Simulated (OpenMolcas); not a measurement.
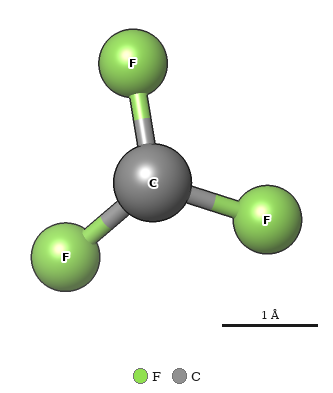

**Figure 1.** The structure as given in the input (ball-and-stick view, seen at a tilt). Bond lengths as drawn: C–F 1.31 Å.

# Excited-state calculation of CF3 (part 1 of 4)

- system: CF3, multiplicity 2, SMILES F[C](F)F
- method: CASSCF/ANO-XS-VDZP, DKH2 (OpenMolcas 26.06)

The geometry comes from this level: PBE0-D4/def2-TZVP.

**The input**
```
* CF3 CASSCF

&GATEWAY
  Coord
  coord.xyz
  Basis
  ANO-XS-MB
  Group
  NoSym

&SEWARD
  Relativistic
  R02E00

&RASSCF
  FileOrb
  $CurrDir/step1.UnaOrb
  Spin
  2
  Nactel
  5 0 0
  Inactive
  14
  Ras2
  5
  CIRoot
  3 3 1
  OrbListing
  Nothing
>>> COPY $Project.RunFile RUNFIL1
>>> COPY $Project.RasOrb INPORB

&GATEWAY
  Coord
  coord.xyz
  Basis
  ANO-XS-VDZP
  Group
  NoSym
  RICD

&SEWARD
  Relativistic
  R02E00
>>> COPY $Project.RunFile RUNFIL2

&EXPBAS

&RASSCF
  FileOrb
  $Project.ExpOrb
  Spin
  2
  Nactel
  5 0 0
  Inactive
  14
  Ras2
  5
  CIRoot
  3 3 1
  OrbListing
  Nothing
  OrbAppear
  Compact
```

**File coord.xyz**
```
4

F     -1.227500     0.024900     0.265400
C     -0.039500    -0.059500    -0.286700
F      0.658900    -1.044900     0.227300
F      0.608100     1.079500    -0.205900
```

Hardware: 1 thread of Arm Neoverse V2, 24 GiB of memory available, shared host.

Run as:
```bash
export MOLCAS_MEM=1860
pymolcas step2.input > step2.log
```

**What the program printed**
```
--- Start Module: gateway ---

                                              &GATEWAY

                       available to each process: 1.9 GB of memory, 1 thread

++    Symmetry information:
      ---------------------

                    Character Table for C1

                             E
                    a        1  x, y, xy, Rz, z, xz, Ry, yz, Rx, I
--

++    Basis set information:
      ----------------------

      Basis set label: F.ANO-XS...2S1P.

      Electronic valence basis set:
      ------------------
      Associated Effective Charge   9.000000 au
      Associated Actual Charge      9.000000 au
      Nuclear Model: Finite nucleus - Gaussian distribution
        Gaussian exponent, Xi/bohr**(-2):  5.35469E+08

      Shell  nPrim  nBasis  Cartesian Spherical Contaminant
         s       8       2        X
         p       4       1        X

      Basis set label: C.ANO-XS...2S1P.

      Electronic valence basis set:
      ------------------
      Associated Effective Charge   6.000000 au
      Associated Actual Charge      6.000000 au
      Nuclear Model: Finite nucleus - Gaussian distribution
        Gaussian exponent, Xi/bohr**(-2):  6.80775E+08

      Shell  nPrim  nBasis  Cartesian Spherical Contaminant
         s       8       2        X
         p       4       1        X

      Basis set label: F.ANO-XS...2S1P.

      Electronic valence basis set:
      ------------------
      Associated Effective Charge   9.000000 au
      Associated Actual Charge      9.000000 au
      Nuclear Model: Finite nucleus - Gaussian distribution
        Gaussian exponent, Xi/bohr**(-2):  5.35469E+08

      Shell  nPrim  nBasis  Cartesian Spherical Contaminant
         s       8       2        X
         p       4       1        X
--

++    Molecular structure info:
      -------------------------

                    ************************************************
                    **** Cartesian Coordinates / bohr, angstrom ****
                    ************************************************

     Center  Label                x              y              z                     x              y              z
        1      F1              -2.319639       0.047054       0.501533             -1.227500       0.024900       0.265400
        2      C2              -0.074644      -0.112439      -0.541784             -0.039500      -0.059500      -0.286700
        3      F3               1.245141      -1.974575       0.429535              0.658900      -1.044900       0.227300
        4      F4               1.149142       2.039959      -0.389095              0.608100       1.079500      -0.205900

                    ***************************************
                    *    InterNuclear Distances / bohr    *
                    ***************************************

               1 F1            2 C2            3 F3            4 F4
    1 F1       0.000000
    2 C2       2.480716        0.000000
    3 F3       4.098758        2.480493        0.000000
    4 F4       4.098455        2.480682        4.098275        0.000000

                    *******************************************
                    *    InterNuclear Distances / angstrom    *
                    *******************************************

               1 F1            2 C2            3 F3            4 F4
    1 F1       0.000000
    2 C2       1.312738        0.000000
    3 F3       2.168969        1.312620        0.000000
    4 F4       2.168809        1.312721        2.168713        0.000000

                    **************************************
                    *    Valence Bond Angles / degree    *
                    **************************************
                          Atom centers                 Phi
                      1 F1       2 C2       3 F3       111.41
                      1 F1       2 C2       4 F4       111.39
                      3 F3       2 C2       4 F4       111.39
--

            Nuclear Potential Energy            124.59602650 au

--- Stop Module: gateway /rc=_RC_ALL_IS_WELL_ ---

--- Start Module: seward ---

                                              &SEWARD

                       available to each process: 1.9 GB of memory, 1 thread

               SEWARD will generate:
                  Multipole Moment integrals up to order  2
                  Kinetic Energy integrals
                  Nuclear Attraction integrals (finite nuclei - Gaussian type)
                  One-Electron Hamiltonian integrals
                  Velocity integrals
                  Relativistic Douglas-Kroll-Hess integrals:
                    - Parametrization         : EXP
                    - DKH order of Hamiltonian: 2
                    - DKH order of Properties : 0
                         - multipole moment operators
                         - electric potential operators
                         - contact operators
                  Orbital angular momentum around (  0.0076   0.0114   0.0550 )
                  Velocity quadrupole around (  0.0076   0.0114   0.0550 )
                  Two-Electron Repulsion integrals

                   Integrals are discarded if absolute value <: 1.00E-14
                   Integral cutoff threshold is set to       <: 1.00E-16

            Nuclear Potential Energy            124.59602650 au

      Basis set specifications :
      Symmetry species         a
      Basis functions           20

--- Stop Module: seward /rc=_RC_ALL_IS_WELL_ ---

--- Start Module: rasscf ---

                                              &RASSCF

                       available to each process: 1.9 GB of memory, 1 thread

      Header of the ONEINT file:
      --------------------------

      OrdInt status: non-squared

      Cartesian coordinates in angstrom:
      -----------------------------------------------------
      No.  Label        X            Y            Z
      -----------------------------------------------------
       1   F1        -1.22750000   0.02490000   0.26540000
       2   C2        -0.03950000  -0.05950000  -0.28670000
       3   F3         0.65890000  -1.04490000   0.22730000
       4   F4         0.60810000   1.07950000  -0.20590000
      -----------------------------------------------------
      Nuclear repulsion energy =  124.59602650

++    Wave function specifications:
      -----------------------------

      Number of closed shell electrons          28
      Number of electrons in active shells       5
      Max number of holes in RAS1 space          0
      Max nr of electrons in RAS3 space          0
      Number of inactive orbitals               14
      Number of active orbitals                  5
      Number of secondary orbitals               1
      Spin quantum number                      0.5
      State symmetry                             1
--

++    Orbital specifications:
      -----------------------

      Symmetry species                           1
                                                 a
      Frozen orbitals                            0
      Inactive orbitals                         14
      Active orbitals                            5
      RAS1 orbitals                              0
      RAS2 orbitals                              5
      RAS3 orbitals                              0
      Secondary orbitals                         1
      Deleted orbitals                           0
      Number of basis functions                 20
--

++    CI expansion specifications:
      ----------------------------

      Number of CSFs                            75
      Number of determinants                   100
      Number of root(s) required                 3
      Root chosen for geometry opt.              3
      CI roots used                              1     2     3
      weights                                0.333 0.333 0.333
      highest root included in the CI            3
      max. size of the explicit Hamiltonian     75
--

++    Optimization specifications:
      ----------------------------

      RASSCF algorithm: Conventional
      Maximum number of macro iterations       200
      Maximum number of SX iterations          100
      Threshold for RASSCF energy            1.000E-08
      Threshold for max MO rotation          1.000E-01
      Threshold for max BLB element          1.000E-04
      Level shift parameter                  5.000E-01
      Make Quasi-Newton update
--

      The MO-coefficients are taken from the file:
      step1.UnaOrb
      Title:UHF natural orbitals

      Total molecular charge    0.00

      ************************************************************************************************************************
      *                                            Wave function control section                                             *
      ************************************************************************************************************************

                                         RASSCF iterations: Energy and convergence statistics
                                         ----------------------------------------------------

          iter iter root      energy       change     param      element    value   shift minimum  type update hh:mm:ss
 Nr of preliminary CI iterations:   1
        1   1    9    0  -335.74891963    0.00E+00   4.11E-02    9  19 1  6.88E-02*  0.33   0.00    SX    NO    0:00:00
        2   1    6    0  -335.76548877   -1.66E-02* -3.96E-02    9  19 1  2.40E-02*  0.33   0.00    SX    NO    0:00:00
        3   1    6    0  -335.76963747   -4.15E-03* -3.76E-02   17  20 1 -1.57E-02*  0.33   0.00    SX    NO    0:00:00
        4   1    6    0  -335.77153441   -1.90E-03* -3.48E-02   17  20 1 -1.05E-02*  0.33   0.00    SX    NO    0:00:00
        5   1    5    0  -335.77268822   -1.15E-03* -1.23E-01*  17  20 1 -6.79E-03*  0.32   2.50    QN   YES    0:00:00
        6   1    6    0  -335.77507735   -2.39E-03* -8.12E-02   17  20 1  4.75E-03*  0.32   1.50    QN   YES    0:00:00
        7   1    6    0  -335.77586143   -7.84E-04* -7.88E-02   17  20 1  1.01E-02*  0.32   1.74    QN   YES    0:00:00
        8   1    6    0  -335.77657846   -7.17E-04* -1.05E-01*  17  20 1  1.21E-02*  0.32   2.46    QN   YES    0:00:00
        9   1    6    0  -335.77754967   -9.71E-04* -8.89E-02   17  20 1  1.11E-02*  0.32   2.17    LS   YES    0:00:00
       10   1    6    0  -335.77793235   -3.83E-04* -2.35E-02   17  20 1  1.02E-02*  0.32   1.44    QN   YES    0:00:00
       11   1    5    0  -335.77835178   -4.19E-04* -2.52E-02   17  20 1  5.17E-03*  0.32   2.21    LS   YES    0:00:00
       12   1    6    0  -335.77852225   -1.70E-04* -2.88E-02    8  20 1  1.62E-03*  0.32   1.09    QN   YES    0:00:00
       13   1    6    0  -335.77860853   -8.63E-05* -1.87E-02   14  20 1 -2.04E-03*  0.32   1.69    LS   YES    0:00:00
       14   1    6    0  -335.77862608   -1.75E-05*  3.85E-03   14  20 1 -2.45E-03*  0.32   1.06    QN   YES    0:00:00
       15   1    5    0  -335.77864605   -2.00E-05*  4.02E-03   17  20 1 -1.55E-03*  0.32   2.06    LS   YES    0:00:00
       16   1    6    0  -335.77865293   -6.89E-06*  3.39E-03   17  20 1 -8.93E-04*  0.32   0.98    QN   YES    0:00:00
       17   1    5    0  -335.77865639   -3.45E-06*  5.01E-03   17  20 1 -5.71E-04*  0.32   2.50    LS   YES    0:00:00
       18   1    5    0  -335.77865943   -3.04E-06*  1.24E-02    4  20 1 -4.43E-04*  0.32   1.76    QN   YES    0:00:00
       19   1    6    0  -335.77866426   -4.83E-06*  1.15E-01*  17  20 1  5.68E-04*  0.32   2.50    QN   YES    0:00:00
       20   1    6    0  -335.77871675   -5.25E-05*  3.39E-01*  17  20 1  5.80E-03*  0.32   2.50    QN   YES    0:00:00
       21   1    8    0  -335.77834134    3.75E-04* -4.13E-02   17  20 1  2.67E-02*  0.32   0.27    SX   YES    0:00:00
       22   1    7    0  -335.77932883   -9.87E-04*  3.33E-01*  17  20 1  2.10E-02*  0.32   2.50    QN   YES    0:00:00
       23   1    7    0  -335.78176515   -2.44E-03*  3.25E-01*  17  20 1  1.20E-02*  0.31   1.70    QN   YES    0:00:00
       24   1    7    0  -335.78270333   -9.38E-04*  9.31E-02   15  20 1  9.13E-03*  0.30   0.86    QN   YES    0:00:00
       25   1    7    0  -335.78337974   -6.76E-04* -5.26E-02   17  20 1 -7.14E-03*  0.31   1.29    QN   YES    0:00:00
       26   1    7    0  -335.78387884   -4.99E-04* -1.12E-01*  17  20 1 -6.92E-03*  0.30   2.12    QN   YES    0:00:00
       27   1    7    0  -335.78464850   -7.70E-04*  4.02E-02   15  20 1 -5.45E-03*  0.30   1.29    QN   YES    0:00:00
       28   1    7    0  -335.78498889   -3.40E-04* -3.01E-02   15  20 1 -5.74E-03*  0.30   1.55    QN   YES    0:00:00
       29   1    7    0  -335.78522618   -2.37E-04* -2.65E-02   15  20 1 -2.73E-03*  0.30   1.70    QN   YES    0:00:00
       30   1    6    0  -335.78540155   -1.75E-04*  3.13E-02   17  20 1  3.48E-03*  0.30   1.73    QN   YES    0:00:00
       31   1    6    0  -335.78555430   -1.53E-04*  3.77E-02   15  20 1  3.44E-03*  0.30   1.86    QN   YES    0:00:00
       32   1    6    0  -335.78572669   -1.72E-04*  4.86E-02   15  20 1  4.21E-03*  0.30   1.96    QN   YES    0:00:00
       33   1    7    0  -335.78594211   -2.15E-04*  6.65E-02   15  20 1  4.10E-03*  0.30   2.07    QN   YES    0:00:00
       34   1    7    0  -335.78626383   -3.22E-04*  9.35E-02   17  20 1 -4.26E-03*  0.30   2.03    QN   YES    0:00:00
       35   1    7    0  -335.78667502   -4.11E-04* -9.96E-02   17  20 1 -6.18E-03*  0.29   1.64    QN   YES    0:00:00
       36   1    7    0  -335.78712319   -4.48E-04* -8.42E-02   17  20 1 -6.58E-03*  0.29   1.60    QN   YES    0:00:00
       37   1    7    0  -335.78761575   -4.93E-04*  6.55E-02   15  20 1 -6.07E-03*  0.29   1.85    QN   YES    0:00:00
       38   1    7    0  -335.78808005   -4.64E-04*  4.52E-02   15  20 1 -5.13E-03*  0.29   1.69    QN   YES    0:00:00
       39   1    7    0  -335.78839525   -3.15E-04* -5.52E-02   15  20 1 -2.50E-03*  0.29   2.10    QN   YES    0:00:00
       40   1    7    0  -335.78879799   -4.03E-04* -8.89E-02   17  20 1  4.30E-03*  0.29   2.49    QN   YES    0:00:00
       41   1    7    0  -335.78945607   -6.58E-04* -1.42E-01*  17  20 1  6.44E-03*  0.29   2.38    QN   YES    0:00:00
       42   1    8    0  -335.79034069   -8.85E-04* -1.26E-01*  15  20 1  9.89E-03*  0.29   1.73    QN   YES    0:00:00
       43   1    8    0  -335.79111196   -7.71E-04* -1.46E-01*  15  20 1  1.27E-02*  0.29   1.40    QN   YES    0:00:00
       44   1    7    0  -335.79167324   -5.61E-04*  9.83E-02   15  20 1  1.23E-02*  0.29   0.96    QN   YES    0:00:00
       45   1    8    0  -335.79272445   -1.05E-03* -6.04E-02   15  20 1  8.36E-03*  0.29   1.18    QN   YES    0:00:00
       46   1    7    0  -335.79337938   -6.55E-04* -3.10E-02   13  20 1  3.80E-03*  0.30   1.35    QN   YES    0:00:00
       47   1    7    0  -335.79366611   -2.87E-04* -3.86E-02   15  20 1 -2.96E-03*  0.30   1.83    QN   YES    0:00:00
       48   1    7    0  -335.79389770   -2.32E-04*  4.00E-02   15  20 1 -4.32E-03*  0.30   1.42    QN   YES    0:00:00
       49   1    7    0  -335.79402407   -1.26E-04* -1.89E-02   15  20 1 -2.83E-03*  0.30   1.35    QN   YES    0:00:00
       50   1    7    0  -335.79410112   -7.71E-05* -1.49E-02   13  20 1 -1.29E-03*  0.30   1.64    QN   YES    0:00:00
       51   1    7    0  -335.79415522   -5.41E-05* -1.53E-02   15  20 1  1.26E-03*  0.30   1.72    QN   YES    0:00:00
       52   1    7    0  -335.79419238   -3.72E-05* -1.56E-02   15  20 1  1.79E-03*  0.30   1.74    QN   YES    0:00:00
       53   1    6    0  -335.79421755   -2.52E-05* -1.12E-02   15  20 1  1.34E-03*  0.30   1.64    QN   YES    0:00:00
       54   1    6    0  -335.79423145   -1.39E-05* -7.31E-03   12  20 1  5.95E-04*  0.30   1.53    QN   YES    0:00:00
       55   1    6    0  -335.79423769   -6.25E-06* -4.38E-03   12  19 1 -3.74E-04*  0.30   1.51    QN   YES    0:00:00
       56   1    6    0  -335.79424075   -3.05E-06* -4.27E-03   15  20 1 -4.39E-04*  0.30   1.59    QN   YES    0:00:00
       57   1    6    0  -335.79424273   -1.98E-06* -4.07E-03   13  20 1 -3.07E-04*  0.30   1.78    QN   YES    0:00:00
       58   1    6    0  -335.79424447   -1.74E-06*  4.41E-03   13  20 1 -3.88E-04*  0.30   2.13    QN   YES    0:00:00
       59   1    6    0  -335.79424626   -1.79E-06*  6.44E-03   13  20 1 -3.12E-04*  0.30   2.50    LS   YES    0:00:00
       60   1    6    0  -335.79424678   -5.20E-07* -1.55E-03   15  20 1  5.77E-04*  0.30   0.71    QN   YES    0:00:00
       61   1    6    0  -335.79424842   -1.64E-06* -2.31E-03   15  20 1  3.61E-04*  0.30   2.50    LS   YES    0:00:00
       62   1    6    0  -335.79424992   -1.50E-06*  7.61E-03   10  19 1  1.88E-04*  0.30   1.98    QN   YES    0:00:00
       63   1    6    0  -335.79425236   -2.44E-06*  1.09E-02   13  19 1  2.28E-04*  0.30   2.50    LS   YES    0:00:00
       64   1    6    0  -335.79425487   -2.51E-06*  2.42E-01*  15  20 1 -4.72E-04*  0.31   2.50    QN   YES    0:00:00
       65   1   10    0  -335.79614110   -1.89E-03*  1.25E-01*  11  19 1  8.44E-03*  0.37   1.37    QN   YES    0:00:00
       66   1    9    0  -335.79474168    1.40E-03*  2.23E-01*  13  20 1  4.24E-03*  0.33  -0.37    QN   YES    0:00:00
       67   1   12    0  -335.79565758   -9.16E-04*  9.19E-02   12  18 1 -1.35E-02*  0.39   0.70    QN   YES    0:00:00
       68   1   10    0  -335.79650238   -8.45E-04* -2.84E-02   11  19 1  9.00E-03*  0.37   0.77    QN   YES    0:00:00
       69   1   10    0  -335.79680921   -3.07E-04*  7.33E-02   11  19 1  9.80E-03*  0.38   2.50    QN   YES    0:00:00
       70   1   11    0  -335.79722527   -4.16E-04* -5.06E-02   11  19 1  1.02E-02*  0.39   0.92    QN   YES    0:00:00
       71   1   11    0  -335.79741925   -1.94E-04*  2.82E-02   15  20 1 -1.17E-02*  0.39   0.70    QN   YES    0:00:00
       72   1   11    0  -335.79791203   -4.93E-04* -4.56E-02   15  20 1 -1.20E-02*  0.39   2.04    QN   YES    0:00:00
       73   1   10    0  -335.79842255   -5.11E-04*  7.00E-02   15  20 1 -1.13E-02*  0.39   1.52    QN   YES    0:00:00
       74   1    9    0  -335.79878237   -3.60E-04*  4.43E-02   15  20 1 -1.16E-02*  0.40   0.98    QN   YES    0:00:00
       75   1    9    0  -335.79911756   -3.35E-04* -3.68E-02   15  20 1 -9.65E-03*  0.40   1.77    QN   YES    0:00:00
       76   1   10    0  -335.79934144   -2.24E-04* -1.99E-02   15  20 1 -7.13E-03*  0.40   1.46    QN   YES    0:00:00
       77   1   10    0  -335.79942482   -8.34E-05*  1.43E-02   13  20 1  6.87E-03*  0.40   1.79    QN   YES    0:00:00
       78   1    9    0  -335.79949813   -7.33E-05*  8.60E-03   13  20 1  5.09E-03*  0.40   1.85    QN   YES    0:00:00
       79   1    9    0  -335.79956347   -6.53E-05*  8.29E-03   11  19 1  3.56E-03*  0.40   1.61    QN   YES    0:00:00
       80   1    9    0  -335.79960483   -4.14E-05*  8.77E-03   11  19 1  2.20E-03*  0.40   1.61    QN   YES    0:00:00
       81   1    9    0  -335.79963085   -2.60E-05* -8.00E-03   13  20 1 -1.59E-03*  0.40   1.60    QN   YES    0:00:00
       82   1    8    0  -335.79964566   -1.48E-05* -4.70E-03   13  20 1 -1.62E-03*  0.40   1.55    QN   YES    0:00:00
       83   1    8    0  -335.79965267   -7.01E-06* -1.75E-03   13  20 1 -9.25E-04*  0.40   1.40    QN   YES    0:00:00
```

Cost: the OpenMolcas run behind this (4 atoms in its input) took 9 s of wall time on one thread of Arm Neoverse V2. The machine was shared, so the time is rough.
